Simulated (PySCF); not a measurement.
C$_{2}$H$_{9}$BSi: excited-state calculation

C$_{2}$H$_{9}$BSi, SMILES B[SiH2]CC, computed with TDDFT B3LYP/def2-SVPD, vertical, gas phase, core orbitals frozen in the response (PySCF 2.14.0).

The geometry comes from this level: GFN2-xTB. It belongs to a series of runs on one base structure; here: constitutional isomer.

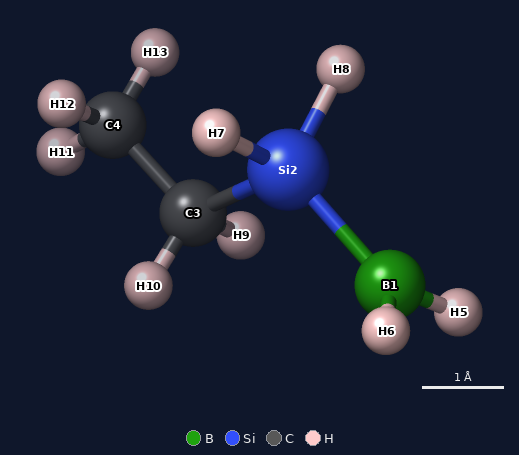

**Figure 1.** The structure (ball-and-stick view, seen at a tilt; atoms are numbered from 1 in the order of the input). Bond lengths as drawn: B–H 1.17 Å, B–Si 1.95 Å, C–C 1.52 Å, C–H 1.09 Å, C–Si 1.92 Å and H–Si 1.48 Å.

**Results in brief**

- outcome: converged
- total energy: −395.791915 hartree
- HOMO: −7.91 eV
- LUMO: −2.68 eV
- dipole moment: 0.68 D
- mean polarisability: 70.03 a.u.
- lowest singlet excitation: 4.10 eV
- hardware: 1 CPU thread, shared host
- wall time: 19 s
- peak memory: 0.6 GiB

**Input**
```
{"job": {"kind": "uv", "xc": "B3LYP", "basis": "def2-SVPD", "nstates": 8, "ntriplets": 3}, "charge": 0, "multiplicity": 1}
B      2.507602     0.504732     0.290449
Si     0.675357     0.662129    -0.371633
C     -0.495184    -0.572500     0.517832
C     -1.933708    -0.487465     0.026271
H      3.156642    -0.447186     0.085950
H      3.014794     1.356418     0.911536
H      0.034914     1.983648    -0.210934
H      0.530373     0.373173    -1.814350
H     -0.128324    -1.590599     0.372833
H     -0.476248    -0.390011     1.594643
H     -2.567899    -1.208525     0.541252
H     -2.338131     0.506673     0.200556
H     -1.984576    -0.690001    -1.040724
```

The first line tells a small driver script what to run in PySCF; the rest is the geometry in Å.

Launched with:
```bash
OMP_NUM_THREADS=1 python <driver script> task.json out
```

**Log**
```
coarse grid: 10464 points
cycle   1  E = -395.6956262066  dE = -7.197e-02  |g| = 3.623e-01  |ddm| = 4.448e+00
cycle   2  E = -395.6683839292  dE =  2.724e-02  |g| = 4.796e-01  |ddm| = 1.069e+00
cycle   3  E = -395.7329420589  dE = -6.456e-02  |g| = 4.584e-02  |ddm| = 5.667e-01
cycle   4  E = -395.7335667512  dE = -6.247e-04  |g| = 1.789e-02  |ddm| = 1.099e-01
cycle   5  E = -395.7336612385  dE = -9.449e-05  |g| = 4.488e-03  |ddm| = 3.095e-02
cycle   6  E = -395.7336661046  dE = -4.866e-06  |g| = 9.613e-04  |ddm| = 7.417e-03
final grid: 93904 points
cycle   7  E = -395.7919091954  dE = -2.596e-05  |g| = 4.575e-03  |ddm| = 7.762e-02
cycle   8  E = -395.7919047881  dE =  4.407e-06  |g| = 6.081e-03  |ddm| = 1.367e-02
cycle   9  E = -395.7919148317  dE = -1.004e-05  |g| = 4.283e-04  |ddm| = 7.085e-03
cycle  10  E = -395.7919148847  dE = -5.308e-08  |g| = 1.217e-04  |ddm| = 7.622e-04
cycle  11  E = -395.7919148883  dE = -3.573e-09  |g| = 3.094e-05  |ddm| = 1.938e-04
cycle  12  E = -395.7919148886  dE = -2.970e-10  |g| = 6.038e-06  |ddm| = 7.032e-05
```

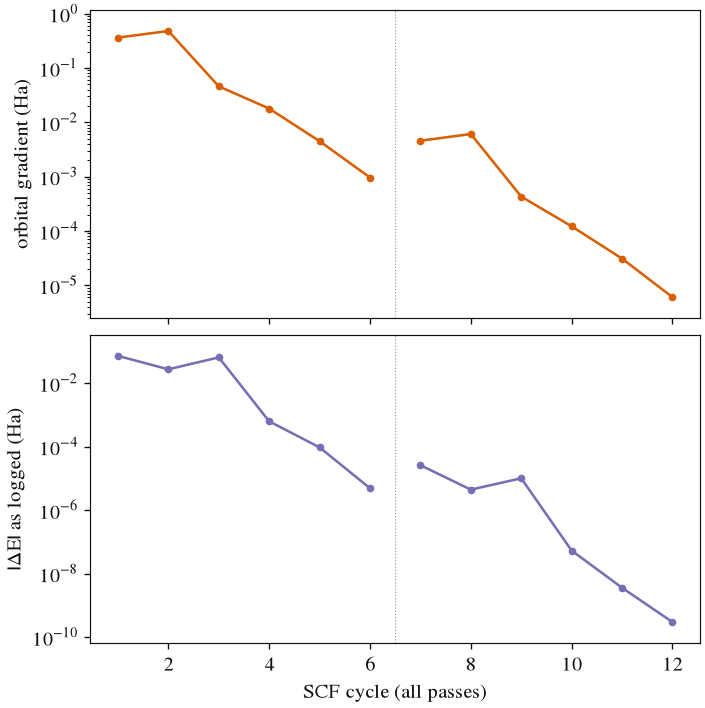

**Figure 2.** Convergence of the self-consistent field: orbital gradient and size of the energy change against the SCF cycle. The dotted line marks the change from a coarse to the final integration grid. The first 6 cycles use a coarse grid, the final grid takes over at cycle 7, and the field converges after 12 cycles in all.

```
converged SCF energy = -395.7919148886

Static polarisability (au): isotropic 70.027, principal 59.972 63.711 86.400

Singlet excitations
state   eV       nm        f      main configurations
  1   4.1034    302.1   0.02054   H->L 0.81, H-1->L 0.17
  2   4.7846    259.1   0.02694   H-1->L 0.68, H-2->L 0.16, H->L 0.12
  3   5.1512    240.7   0.04684   H-2->L 0.76, H-1->L 0.14
  4   5.7839    214.4   0.00119   H-3->L 0.56, H-4->L 0.32
  5   6.3062    196.6   0.00560   H-4->L 0.53, H-3->L 0.41
  6   6.8095    182.1   0.03888   H-5->L 0.88, H-4->L 0.11
  7   7.4592    166.2   0.00242   H->L+1 0.97
  8   7.7676    159.6   0.04126   H->L+2 0.96

Triplet excitations (Tamm-Dancoff, eV): 3.2913 4.3989 4.6276
```

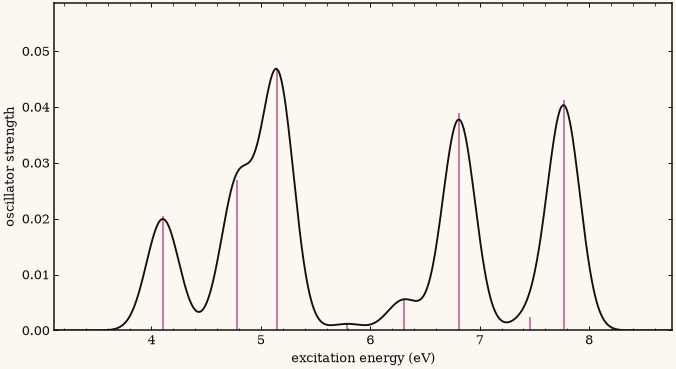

**Figure 3.** Computed excitations as sticks (degenerate states added up, dark ones marked on the axis), with a Gaussian envelope of 0.35 eV full width at half maximum, scaled to the tallest. Of the 8 states the lowest lies at 4.10 eV (f = 0.021); the strongest line is at 5.15 eV, or 241 nm (f = 0.047).

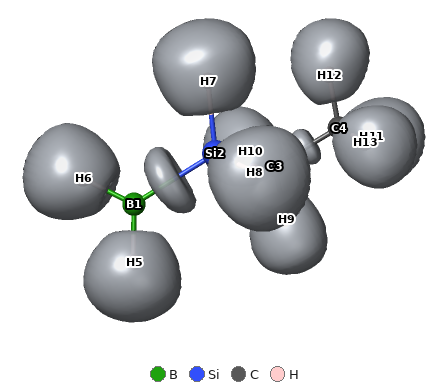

**Figure 4.** Isosurface of the electron localisation function at 0.85 (grey), seen at an oblique angle. Core shells and regions of very low density are left out.

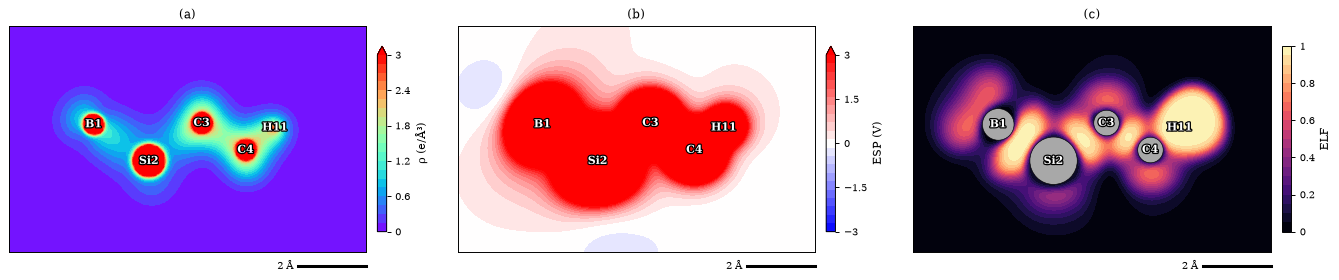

**Figure 5.** (a) total electron density; (b) electrostatic potential; (c) electron localisation function on the plane of atoms Si2, C3 and C4. Grey discs, where drawn, cover atomic cores. The section cuts through B, Si, C and H sites. C–C (1.52 Å): ρ is about 1.6 e/Å³ halfway; the ELF peaks at about 0.95 between the atoms, which marks a covalent bond. The potential has no marked negative region in this plane.

Hardware used: one thread of Arm Neoverse V1. The machine was shared with other jobs.
